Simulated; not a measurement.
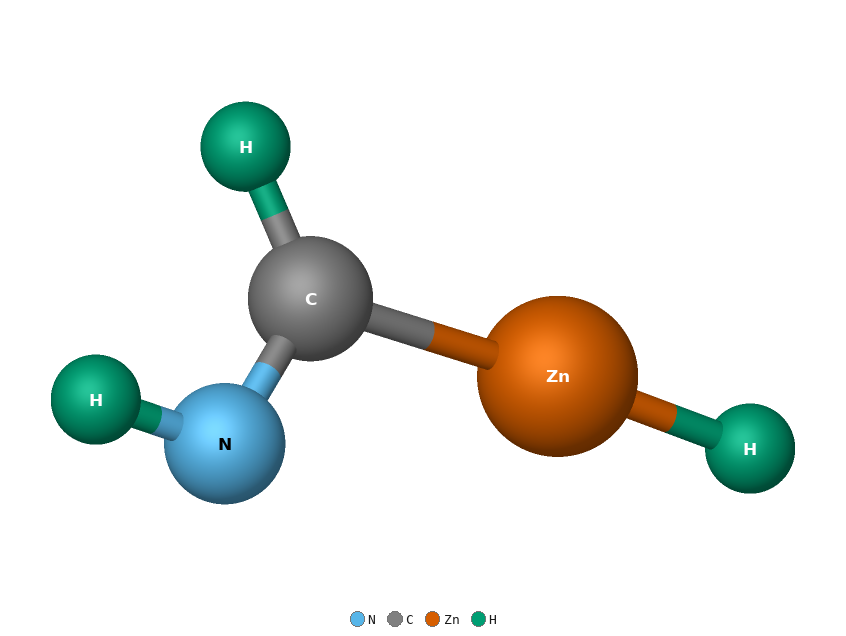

The computed structure is the end point of a PBE0-D4/def2-TZVP optimisation. No frequency run is at hand to confirm it as a minimum. Level of theory: RKS PBE0-D4/def2-TZVPP.

Predict the main results.

The species is CH3NZn.
- HOMO energy (Kohn–Sham orbital): −6.64 eV
- LUMO energy (Kohn–Sham orbital): −1.16 eV
- HOMO–LUMO gap: 5.49 eV

Cost: a run of the PBE0-D4/def2-TZVPP calculation behind this (6 atoms in its input) took 2.8 s on 2 threads of Arm Neoverse V1. The host was shared, so the time is rough. The program was a development build.
